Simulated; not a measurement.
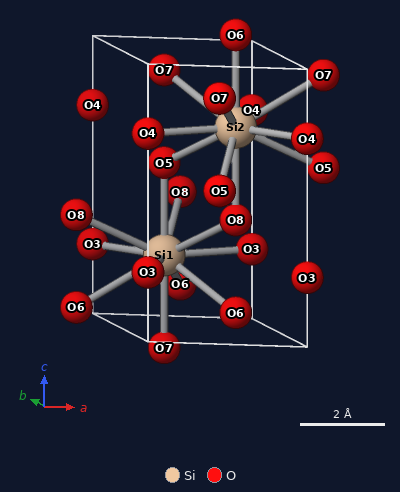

The input geometry (ball-and-stick view of the cell of the calculation, seen slightly off an axis; bonded neighbours outside the cell are drawn too; atoms are numbered from 1 in the order of the input).

## Single-point calculation of SiO3

SiO3 (P6₃/mmc, 8 atoms in the cell), computed with DFT PBE, scalar-relativistic, plane waves, PAW, spin-polarised.

The structure was made by swapping elements on the sites of another compound; it need not be a known phase. It belongs to a series of runs on one base structure; here: anti-Na3As type (P6_3/mmc, No. 194). Figures and captions count atoms from 1; the log counts them from 0 in places.

The input:
```yaml
crystal:
  lattice:
    - [3.8576632107, 0.0, 0.0]
    - [-1.9288316054, 3.3408343398, 0.0]
    - [0.0, 0.0, 6.7394328831]
  atoms:
    - { symbol: Si, position: [0.3333333333, 0.6666666667, 0.25] }
    - { symbol: Si, position: [0.6666666667, 0.3333333333, 0.75] }
    - { symbol: O, position: [0.0, 0.0, 0.25], spin: 1.0 }
    - { symbol: O, position: [0.0, 0.0, 0.75], spin: 1.0 }
    - { symbol: O, position: [0.3333333333, 0.6666666667, 0.5833], spin: 1.0 }
    - { symbol: O, position: [0.6666666667, 0.3333333333, 0.0833], spin: 1.0 }
    - { symbol: O, position: [0.3333333333, 0.6666666667, 0.9167], spin: 1.0 }
    - { symbol: O, position: [0.6666666667, 0.3333333333, 0.4167], spin: 1.0 }
basis:
  ecutwfc: 420
kpoints:
  mp_grid: { grid: [6, 6, 4] }
hamiltonian:
  xc: pbe
scf:
  occupations: { method: gaussian, width: 0.1 }
  lower_state_search: "off"
output:
  forces: true
  stress: true
  eigenvalues: true
  populations: true
magnetization:
  spin_polarized: true
```

Launched with:
```bash
dft run input.yaml --threads 1 --pin off --max-ram 2560MiB --backend cpu --events-out ev --progress --plain --runs-dir out
```

Output:
```
Engine: dft, x86_64-unknown-linux-gnu
Pseudopotentials: kind: paw
Pseudopotential: Si, paw, valence charge 4, recommended cutoff 420 eV (normal), Si.paw
Pseudopotential: O, paw, valence charge 6, recommended cutoff 420 eV (normal), O.paw
Functional definition: PBE
  parameter kappa = 0.804
  parameter beta = 0.06672455060314922
  exchange = pbe_x(kappa = kappa, mu = beta*pi^2/3)
  correlation = pbe_c(beta = beta)
Crystal: 8 atoms, lattice volume = 86.857 Å³
Basis set: ecut = 420 eV, 1703 PW (Γ), exchange–correlation on 54×54×96 points (8 copies of the dense FFT grid, shifted against one another)
Bands: 33, of which v1, the nominal top of the filled ones, is band 22 counted from 1 (21 counted from 0)
Symmetry: 24 space group operations
Space group: P63/mmc (ITA 194), of the structure as read, at distance tolerance 4.4e-5 Å
Magnetic group: BNS 194.263 (UNI 1493), of the structure as read, at distance tolerance 4.4e-5 Å
k-points: 21 of 144
Non-local potential: Si, projectors of the file, l = 0: 2, l = 1: 2, l = 2: 2
Non-local potential: O, projectors of the file, l = 0: 2, l = 1: 2, l = 2: 1
PAW form: soft (Blöchl's): semilocal exchange-correlation on the pseudo side does not see the compensation charge
PAW one-centre angular grid: Si, 110 points (default); XC on 64 Gauss nodes
PAW one-centre angular grid: O, 110 points (default); XC on 64 Gauss nodes
Initial density: superposition of atomic densities (chi_scale 0.1, normalization cell, long waves kept (reshape's long-wave potential 0.01 eV rms))
Starting moments: Σ|m| = 6 μB on 6 of 8 sites
Initial wavefunctions: pseudopotential atomic-orbital guess
Functional: x = pbe(κ = 0.804, μ = 0.2195149727645171), c = pbe(β = 0.06672455060314922)
SCF iter   1: F=—  HF=-4659.835700 eV  |F-HF|=—  |Δ(HF+E_count)|=         —  Δρ=4.89e-2 (↑3.15e-2 ↓4.89e-2)  dr2=4.67e0  dr2_m=5.57e-1  M=4.041 μB ∫|m|=4.563 μB  β_m=0.30  ethr=3.10e-3  ⟨swp⟩=5.6  Hψ=5850  notcnv=0  defer=27
preconditioner: auto → Kerker (q_TF=auto, 2.436 Å⁻¹)  [metal: Δε(μ)=0.015 eV  Ē_g=12.487 eV  σ=0.100 eV  W_gap=0.08  n_scr=22 (ndim 8)  ℏωp=26.4 eV  f_vac=0.000  D(μ)=4.88/eV (n_scr^D=36)]
spin=Collinear: Kerker preconditioning applied to the charge; magnetization (m = ρ↑ − ρ↓) channel mixes plain (no charge-response kernel on spin).
SCF iter   2: F=—  HF=-4659.280258 eV  |F-HF|=—  |Δ(HF+E_count)|=   5.55e-1  Δρ=2.62e-2 (↑2.62e-2 ↓2.33e-2)  dr2=1.43e0  dr2_m=2.39e-1  M=4.064 μB ∫|m|=4.574 μB  β_m=0.30  ethr=3.10e-3  ⟨swp⟩=2.2  Hψ=2220  notcnv=0  defer=109
SCF iter   3: F=—  HF=-4659.104754 eV  |F-HF|=—  |Δ(HF+E_count)|=   1.76e-1  Δρ=1.91e-2 (↑1.76e-2 ↓1.91e-2)  dr2=4.17e-1  dr2_m=1.74e-1  M=4.122 μB ∫|m|=4.611 μB  β_m=0.30  ethr=3.10e-3  ⟨swp⟩=2.1  Hψ=1720  notcnv=0  defer=108
SCF iter   4: F=—  HF=-4659.089412 eV  |F-HF|=—  |Δ(HF+E_count)|=   1.53e-2  Δρ=1.45e-2 (↑1.45e-2 ↓1.09e-2)  dr2=9.15e-2  dr2_m=9.49e-2  M=4.124 μB ∫|m|=4.615 μB  β_m=0.30  ethr=9.48e-4  ⟨swp⟩=2.0  Hψ=1980  notcnv=0  defer=108
SCF iter   5: F=—  HF=-4659.093193 eV  |F-HF|=—  |Δ(HF+E_count)|=   3.78e-3  Δρ=9.47e-3 (↑8.35e-3 ↓9.47e-3)  dr2=3.14e-3  dr2_m=6.23e-2  M=4.125 μB ∫|m|=4.618 μB  β_m=0.30  ethr=2.08e-4  ⟨swp⟩=2.0  Hψ=2333  notcnv=0  defer=108
SCF iter   6: F=—  HF=-4659.111523 eV  |F-HF|=—  |Δ(HF+E_count)|=   1.83e-2  Δρ=7.55e-3 (↑6.65e-3 ↓7.55e-3)  dr2=1.50e-3  dr2_m=3.95e-2  M=4.124 μB ∫|m|=4.616 μB  β_m=0.30  ethr=7.14e-6  ⟨swp⟩=2.0  Hψ=2152  notcnv=0  defer=108
SCF iter   7: F=—  HF=-4659.122708 eV  |F-HF|=—  |Δ(HF+E_count)|=   1.12e-2  Δρ=5.89e-3 (↑5.89e-3 ↓5.17e-3)  dr2=1.14e-3  dr2_m=2.42e-2  M=4.124 μB ∫|m|=4.612 μB  β_m=0.30  ethr=3.41e-6  ⟨swp⟩=2.0  Hψ=2213  notcnv=0  defer=108
SCF iter   8: F=—  HF=-4659.129734 eV  |F-HF|=—  |Δ(HF+E_count)|=   7.03e-3  Δρ=4.82e-3 (↑4.37e-3 ↓4.82e-3)  dr2=4.13e-4  dr2_m=1.68e-2  M=4.124 μB ∫|m|=4.611 μB  β_m=0.30  ethr=2.59e-6  ⟨swp⟩=2.1  Hψ=2218  notcnv=0  defer=108
SCF iter   9: F=—  HF=-4659.134322 eV  |F-HF|=—  |Δ(HF+E_count)|=   4.59e-3  Δρ=4.01e-3 (↑3.47e-3 ↓4.01e-3)  dr2=5.17e-4  dr2_m=1.11e-2  M=4.124 μB ∫|m|=4.608 μB  β_m=0.30  ethr=9.38e-7  ⟨swp⟩=2.0  Hψ=2207  notcnv=0  defer=108
SCF iter  10: F=—  HF=-4659.137196 eV  |F-HF|=—  |Δ(HF+E_count)|=   2.87e-3  Δρ=2.96e-3 (↑2.95e-3 ↓2.96e-3)  dr2=7.50e-6  dr2_m=6.93e-3  M=4.123 μB ∫|m|=4.605 μB  β_m=0.30  ethr=9.38e-7  ⟨swp⟩=2.0  Hψ=2196  notcnv=0  defer=108
Mixer restart at iter 10: flushing history
spin-set hold released at iteration 10 (site moments contracting): the magnetisation degrees of freedom join the quasi-Newton model from the next iteration; the mixer history was flushed
SCF iter  11: F=—  HF=-4659.139015 eV  |F-HF|=—  |Δ(HF+E_count)|=   1.82e-3  Δρ=2.53e-3 (↑2.33e-3 ↓2.53e-3)  dr2=7.83e-5  dr2_m=4.70e-3  M=4.123 μB ∫|m|=4.603 μB  β_m=0.50  ethr=1.71e-8  ⟨swp⟩=3.3  Hψ=2858  notcnv=0  defer=108
SCF iter  12: F=—  HF=-4659.142414 eV  |F-HF|=—  |Δ(HF+E_count)|=   3.40e-3  Δρ=1.16e-3 (↑1.16e-3 ↓6.18e-4)  dr2=2.00e-3  dr2_m=2.09e-4  M=4.123 μB ∫|m|=4.594 μB  β_m=0.49  ethr=1.71e-8  ⟨swp⟩=3.7  Hψ=3364  notcnv=0  defer=108
SCF iter  13: F=—  HF=-4659.142403 eV  |F-HF|=—  |Δ(HF+E_count)|=   1.05e-5  Δρ=4.32e-4 (↑2.84e-4 ↓4.32e-4)  dr2=1.51e-4  dr2_m=7.86e-5  M=4.123 μB ∫|m|=4.591 μB  β_m=0.73  ethr=1.71e-8  ⟨swp⟩=3.0  Hψ=2813  notcnv=0  defer=108
SCF iter  14: F=—  HF=-4659.142431 eV  |F-HF|=—  |Δ(HF+E_count)|=   2.83e-5  Δρ=2.43e-4 (↑8.37e-5 ↓2.43e-4)  dr2=6.01e-5  dr2_m=1.73e-5  M=4.123 μB ∫|m|=4.589 μB  β_m=0.87  ethr=1.71e-8  ⟨swp⟩=2.1  Hψ=2233  notcnv=0  defer=108
SCF iter  15: F=—  HF=-4659.142488 eV  |F-HF|=—  |Δ(HF+E_count)|=   5.64e-5  Δρ=4.35e-5 (↑1.48e-5 ↓4.35e-5)  dr2=2.28e-6  dr2_m=5.12e-7  M=4.123 μB ∫|m|=4.588 μB  β_m=0.93  ethr=1.71e-8  ⟨swp⟩=2.0  Hψ=2202  notcnv=0  defer=108
SCF iter  16: F=—  HF=-4659.142488 eV  |F-HF|=—  |Δ(HF+E_count)|=   1.91e-7  Δρ=8.37e-6 (↑8.15e-6 ↓8.37e-6)  dr2=1.53e-7  dr2_m=9.64e-9  M=4.123 μB ∫|m|=4.588 μB  β_m=0.88  ethr=5.19e-9  ⟨swp⟩=2.2  Hψ=1863  notcnv=0  defer=108
SCF iter  17: F=-4659.142488 eV  HF=-4659.142488 eV  |F-HF|=2.30e-9  |Δ(HF+E_count)|=   1.11e-8  Δρ=3.89e-6 (↑3.35e-6 ↓3.89e-6)  dr2=2.84e-8  dr2_m=3.28e-9  M=4.123 μB ∫|m|=4.588 μB  ethr=2.27e-10  ⟨swp⟩=12.0  Hψ=6338  notcnv=0
SCF 1 converged in 17 iterations: F = -4659.142488 eV  dr2 = 2.84e-8
  greatest PAW one-centre occupation: 0.890 electrons in one spin orbital (limit 2), on the O atom at site 7 (counted from 0), in its partial waves of l = 0
```

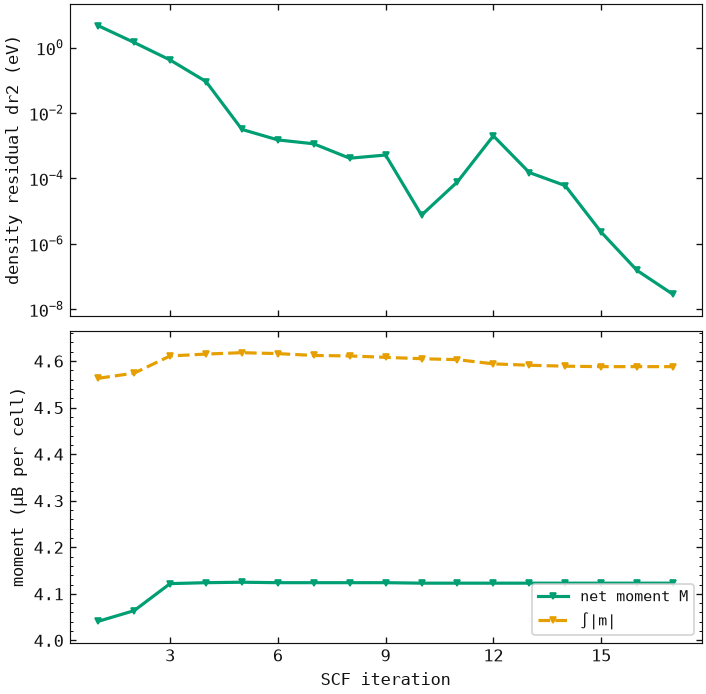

Convergence of the self-consistent field: density residual dr2 and magnetic moment against the SCF iteration. The residual falls unevenly and jumps up by a factor of two or more 2 times on the way down. The net moment stays at 4.1 μB per cell.

```
SCF converged after 17 iterations
Magnetization: 4.1230 μB (24.0615 up, 19.9385 down)
Absolute magnetization: 4.5877 μB (∫|ρ↑−ρ↓|, with the PAW one-centre terms)
Spin contamination: 0.0611 ħ² per cell (⟨S²⟩ above its minimum at these occupations)
Per-site moments (μB) at R_I (Å): [(-0.056985910370860565, 0.9187294434327405), (-0.05698591037086064, 0.9187294434327408), (0.3652508816281799, 0.9187294434327405), (0.3652508816281797, 0.9187294434327408), (0.8636006603467292, 0.9265793542241074), (0.8636006603467291, 0.9265793542241074), (0.8636006603467292, 0.9265793542241074), (0.8636006603467291, 0.9265793542241073)]
Free energy (F): -4659.142488 eV
Harris-Foulkes:  -4659.142488 eV  (|F-HF|=2.30e-9)
Internal energy: -4659.123833 eV  (E = F + TS)
E sigma→0 (E₀):  -4659.133161 eV
Entropy (-TS):   -0.018655 eV (-2.332 meV/atom)
Fermi energy:    5.119246 eV
--- Per-component energies (eV) ---
  E_band       = -73.931289
  E_kinetic    = 1084.933592
  E_local      = -1954.172488  (includes V_loc(G=0)·N_el)
  E_nonlocal   = 332.011402
  E_hartree    = 654.325159
  E_xc         = -537.256247
  E_vxc        = -637.777302  (∫ρ·V_xc dr)
  E_paw        = -1963.117134  (= ΣΔE_a)
  E_vpaw       = -207.586350  (= ΣTr[D̂ρ^β])
  E_aug_tail   = 0.013437  (compensation charges beyond the density's cutoff)
  E_ewald      = -2275.861555
  E_smearing   = -0.018655  (= −TS)
  E_closure    = -0.000000  (closes the sum)
  Σ components = -4659.142488   (vs F -4659.142488, Δ=0.00e0)
--- Forces (eV/Å), atoms counted from 1 ---
  atom   1  Si     0.00000000    -0.00000000    -0.00000000
  atom   2  Si    -0.00000000     0.00000000     0.00000000
  atom   3  O      0.00000000    -0.00000000    -0.00000000
  atom   4  O     -0.00000000     0.00000000     0.00000000
  atom   5  O      0.00000000    -0.00000000    -2.31079649
  atom   6  O     -0.00000000     0.00000000    -2.31079649
  atom   7  O      0.00000000    -0.00000000     2.31079649
  atom   8  O     -0.00000000     0.00000000     2.31079649
  max |Σ_I F_I| component: 3.70e-17 eV/Å
--- Stress (GPa, compression-positive) ---
      -30.029916       0.000000       0.000000
        0.000000     -30.029916       0.000000
        0.000000       0.000000     -31.347518
  P = ⅓ Tr σ = -30.4691 GPa (-304.691 kbar)
--- Band table (eV; the first three rows and the last of 42) ---
  k-point 0 ↑: bands = ["-14.4212", "-13.1163", "-12.8858", "-11.3584", "-11.2131", "-11.1836", "-1.1854", "0.8438", "0.8723", "0.8723", "1.2478", "1.2478", "1.8169", "2.0147", "2.0147", "2.0426", "2.0426", "2.6128", "2.8888", "3.3187", "3.3187", "3.5757", "3.6304", "3.6304", "4.3916", "6.0988", "10.6157", "10.6157", "11.7617", "11.8915", "11.8915", "12.5405", "17.3243"]
  k-point 1 ↑: bands = ["-14.3189", "-13.5719", "-12.4060", "-11.5177", "-11.1847", "-11.1796", "-0.9605", "0.5825", "0.9454", "0.9454", "1.2326", "1.2326", "1.4878", "1.9243", "1.9243", "1.9794", "1.9794", "2.5326", "3.2270", "3.2643", "3.4259", "3.4259", "3.6318", "3.6318", "4.9053", "6.2584", "10.7684", "10.7684", "11.5859", "11.6629", "11.6629", "12.2205", "17.5790"]
  k-point 2 ↑: bands = ["-14.0236", "-14.0236", "-11.8918", "-11.8918", "-11.1743", "-11.1743", "-0.3096", "-0.3096", "1.1164", "1.1164", "1.1164", "1.1164", "1.8816", "1.8816", "1.8816", "1.8816", "1.9664", "1.9664", "3.1990", "3.1990", "3.5781", "3.5781", "3.5781", "3.5781", "5.9198", "5.9198", "11.1789", "11.1789", "11.1789", "11.1789", "11.6621", "11.6621", "18.2020"]
  k-point 20 ↓: bands = ["-11.5517", "-11.5517", "-11.4838", "-11.4838", "-10.5947", "-10.5947", "-2.2760", "-2.2760", "0.1392", "0.1392", "1.6432", "1.6432", "2.4476", "2.4476", "4.0476", "4.0476", "4.3607", "4.3607", "5.0520", "5.0520", "5.4250", "5.4250", "6.0678", "6.0678", "7.5893", "7.5893", "11.5200", "11.5200", "11.6648", "11.6648", "13.0117", "13.0117", "17.6883"]
--- Löwdin populations: 8 sites ---
  site symbol       q [e]    m [muB]
     0     Si      2.7319    -0.1541
     1     Si      2.7319    -0.1541
     2      O      6.4437     0.3888
     3      O      6.4437     0.3888
     4      O      6.3413     0.9215
     5      O      6.3413     0.9215
     6      O      6.3413     0.9215
     7      O      6.3413     0.9215
  spilling = 0.006443 (of n_electrons = 44.000000)
```

File populations.tsv:
```
# site	symbol	l	j	q_up	q_dn
# orbitals = lowdin
# n_electrons = 44.000000
# spilling = 0.006443
0	Si	0_3S	-	0.578009	0.621830
0	Si	1_3P	-	0.710898	0.821133
1	Si	0_3S	-	0.578009	0.621830
1	Si	1_3P	-	0.710898	0.821133
2	O	0_2S	-	0.929513	0.930947
2	O	1_2P	-	2.486712	2.096519
3	O	0_2S	-	0.929513	0.930947
3	O	1_2P	-	2.486712	2.096519
4	O	0_2S	-	0.954031	0.949920
4	O	1_2P	-	2.677406	1.759984
5	O	0_2S	-	0.954031	0.949920
5	O	1_2P	-	2.677406	1.759984
6	O	0_2S	-	0.954031	0.949920
6	O	1_2P	-	2.677406	1.759984
7	O	0_2S	-	0.954031	0.949920
7	O	1_2P	-	2.677406	1.759984
```

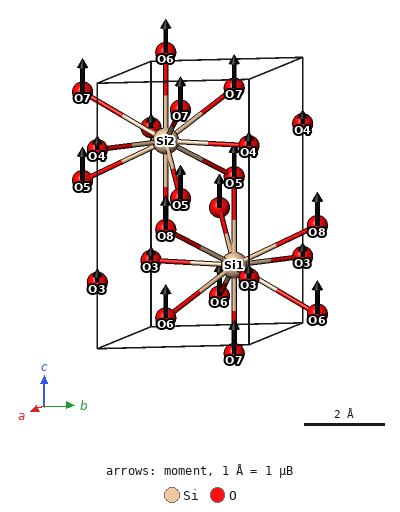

Magnetic moments of the sites as black arrows (ball-and-stick view of the cell of the calculation, seen slightly off an axis; bonded neighbours outside the cell are drawn too; atoms are numbered from 1 in the order of the input); small moments hardly show. The run is collinear, so the axis drawn is arbitrary. Site moments: O5, O6, O7, O8 (0.86 μB); O3, O4 (0.37 μB); Si1, Si2 (−0.06 μB). They are counted near the atoms and needn't add up to the moment of the cell.

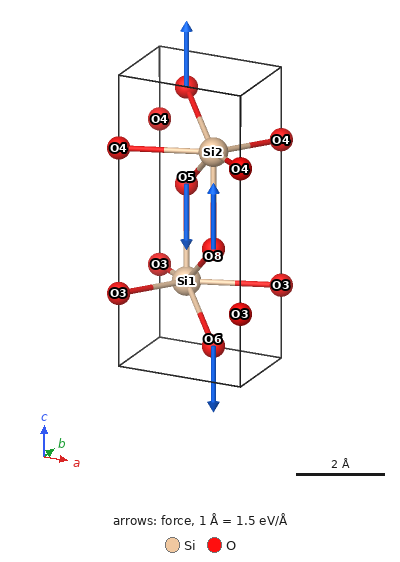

Forces on the atoms as blue arrows (ball-and-stick view of the cell of the calculation, seen slightly off an axis; atoms are numbered from 1 in the order of the input). The largest act on O5, O6, O7, O8 (2.31 eV/Å). The geometry is not a stationary point of this energy.

Key numbers:

- outcome: converged
- space group (tolerance 0.01 Å): P6₃/mmc (194)
- electrons treated: 44
- free energy: −4659.1425 eV
- Fermi energy: 5.119 eV
- gap on the k-point mesh: none (metallic)
- net moment of the cell: 4.12 μB
- integrated absolute moment: 4.59 μB
- pressure: −30.47 GPa
- largest force (length of the vector): 2.311 eV/Å
- hardware: 1 thread of Intel Xeon @ 2.90GHz (Ice Lake), 192 GiB of memory available, shared host
- wall time: 11 s
- peak memory: 0.44 GiB

Remarks:

The cell is under a tension of 30 GPa at this level, so it is not at its equilibrium volume.
